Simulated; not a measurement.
BH4S: several calculations on one system

### Relaxation

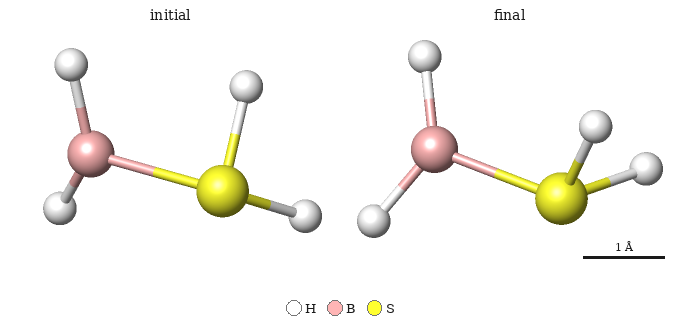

The structure of BH4S (multiplicity 2) (started from a transition state, displaced along its imaginary mode) before (left) and after (right) a relaxation, at one scale.

Style: ball-and-stick. Shown from a free direction.

These are results of UKS PBE0-D4/def2-TZVP, not measurements. (force threshold 0.005 eV/Å; at most 200 steps)

Summarise the run.

Answer. An H atom moves most after the best rigid fit: 0.92 Å. Largest moves by element: H 0.92 Å, S 0.30 Å, B 0.13 Å. Among the contacts that change: B–S 1.908 → 1.831 Å, H–S 1.340 → 1.362 Å, B–H 1.200 → 1.190 Å, H–S 1.387 → 1.378 Å. Bond angles that change, for instance: H–S–B 85.1° → 107.7°, S–B–H 105.2° → 119.5°, S–B–H 118.4° → 111.2°. Among other motions, groups turn about B–S by about 75°. After 10 accepted moves (12 points after the start) the energy has fallen by 0.464 eV. The largest force component goes from 0.34 to 0.0043 eV/Å. The line search rejected the trial steps at points 7, 9 of the run, counted from 0. The run took roughly 23 core-seconds on a shared host.

### Relaxation

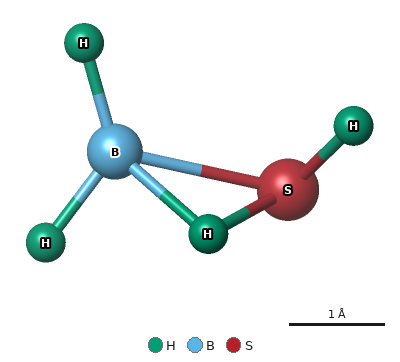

This is the input geometry for a relaxation of BH$_{4}$S (multiplicity 2) (started from a transition state, displaced along its imaginary mode). The picture is a ball-and-stick view, seen face on.

Level of theory: UKS PBE0-D4/def2-TZVP.

Input
```yaml
crystal:
  periodic: [false, false, false]
  atoms:
    - {symbol: H, position_ang: [-0.713710, -0.462085, 0.458365]}
    - {symbol: B, position_ang: [0.025860, 0.732034, 0.005586]}
    - {symbol: S, position_ang: [-0.040712, -1.026933, -0.821600]}
    - {symbol: H, position_ang: [1.090908, 1.198892, 0.281798]}
    - {symbol: H, position_ang: [-1.032333, 1.302815, -0.006187]}
    - {symbol: H, position_ang: [0.669985, -1.744622, 0.081936]}
basis:
  gaussian: {orbitals: def2-TZVP}
magnetization: {spin_polarized: true, initial_magnetization: 1}
hamiltonian: {xc: pbe0, dispersion: d4}
relax: {f_tol: 0.005, max_steps: 200}
```

Where does the relaxation end?

Answer. H1 moves most after the best rigid fit: 0.74 Å. By element the largest moves are H 0.74 Å, B 0.27 Å, S 0.09 Å. Among the contacts that change: H1–S3 1.553 → 2.284 Å, H1–B2 1.476 → 1.267 Å, B2–S3 1.945 → 1.843 Å, B2–H4 1.195 → 1.205 Å. Among the angles between lasting bonds that change: H1–B2–S3 51.8° → 92.6°, H1–B2–H4 133.8° → 104.0°, H1–B2–H5 86.9° → 109.8°. After 9 accepted moves (11 points after the start) the energy has fallen by 0.940 eV. The largest force component goes from 0.74 to 0.0034 eV/Å. The line search rejected the trial steps at points 6, 8 of the run, counted from 0. The run took roughly 21 core-seconds on a shared host.

History of the run:

```csv
step,"E − E(0), eV","largest force component, eV/Å",note
0,0.0000,0.7365,
1,-0.2995,1.0970,
2,-0.6764,0.6804,
3,-0.8285,1.0920,
4,-0.9282,0.1704,
5,-0.9343,0.2150,
6,-0.9302,0.4542,rejected
7,-0.9394,0.1105,
8,-0.9316,0.2065,rejected
9,-0.9403,0.0240,
10,-0.9403,0.0061,
11,-0.9403,0.0034,
```

Final geometry:

```xyz
6

H    -0.6971   -0.0277    1.0595
B    -0.1459    0.5308    0.0642
S    -0.0926   -1.0410   -0.8967
H     0.9198    0.8990    0.4899
H    -0.9120    1.2974   -0.4468
H     0.9278   -1.6583   -0.2702
```

The end point in the same view:

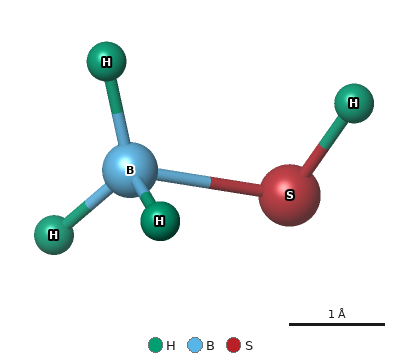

### Reaction

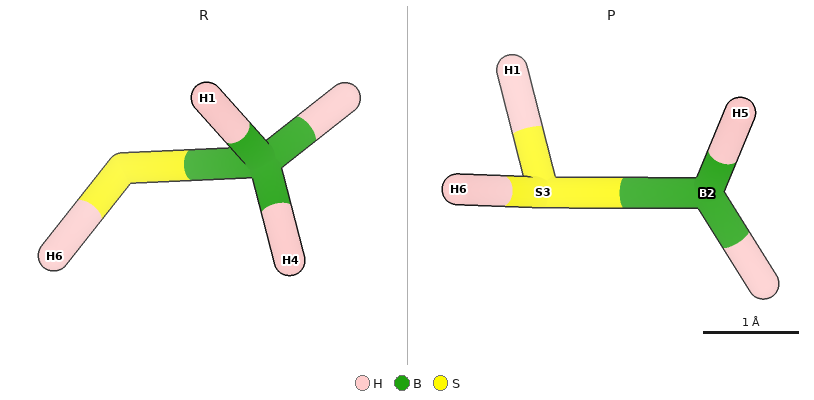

Reactant (R) and product (P) of one elementary step of BH₄S (multiplicity 2). The picture is a stick view, seen face on.

Stationary points at PBE0-D4/def2-TZVP, single-point energies with CCSD(T)/CBS, r2SCAN0-D4, B97M-V (def2-TZVPP where no basis is named). The energies are electronic, without zero-point or thermal terms, and both ends are the minima reached downhill from the saddle, with any fragments still in contact. CCSD(T)/CBS stands for a frozen-core estimate: MP2 correlation extrapolated from def2-TZVPP and def2-QZVPP, CCSD(T) minus MP2 from the smaller set.

R:
```xyz
6

H    -0.7333   -0.0486    1.0339
B    -0.1500    0.5291    0.0685
S    -0.0577   -1.0253   -0.9175
H     0.8990    0.8930    0.5373
H    -0.9006    1.3023   -0.4554
H     0.9426   -1.6505   -0.2669
```

P:
```xyz
6

H    -1.0638   -1.2539   -0.6415
B     0.1576    0.9250    0.0527
S     0.2180   -0.8332   -0.4561
H     1.0475    1.5444   -0.4364
H    -0.6612    1.2799    0.8396
H     0.3018   -1.6620    0.6415
```

Predict the saddle point between them and the barrier.

Answer. From R over the saddle to P, a bond forms: H1–S3 (2.28 → 1.39 → 1.36 Å). A bond breaks: H1–B2 (1.27 → 1.85 → 2.59 Å). The saddle has one imaginary mode, 842i cm⁻¹. With CCSD(T)/CBS the barrier is 27.6 kcal/mol from R and 14.7 kcal/mol from P, and P lies 12.9 kcal/mol above R. By Pauling bond orders of the changing bonds the saddle lies closer to P, the higher end, as Hammond's postulate suggests.

```tsv
level	barrier from R (kcal/mol)	barrier from P (kcal/mol)	P less R (kcal/mol)
CCSD(T)/CBS	27.6	14.7	12.9
r2SCAN0-D4	28.5	15.3	13.2
B97M-V	29.2	14.8	14.4
```

Against CCSD(T)/CBS, r2SCAN0-D4 comes closest on the barrier from R (+0.9 kcal/mol) and B97M-V misses most (+1.6 kcal/mol).

Saddle geometry:

```xyz
6

H    -0.8782   -0.6920    0.3580
B     0.0856    0.8354   -0.0447
S    -0.0367   -0.9570   -0.7216
H     1.1581    1.2745    0.2150
H    -1.0016    1.3044    0.0711
H     0.6729   -1.7652    0.1222
```

The saddle point in the same view, with dashed sticks for the bonds that form or break:

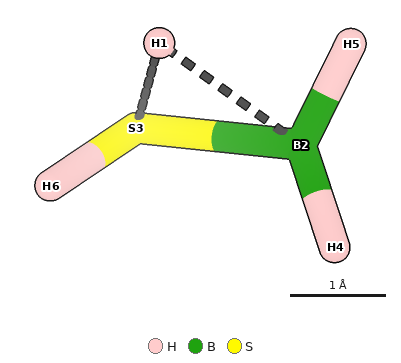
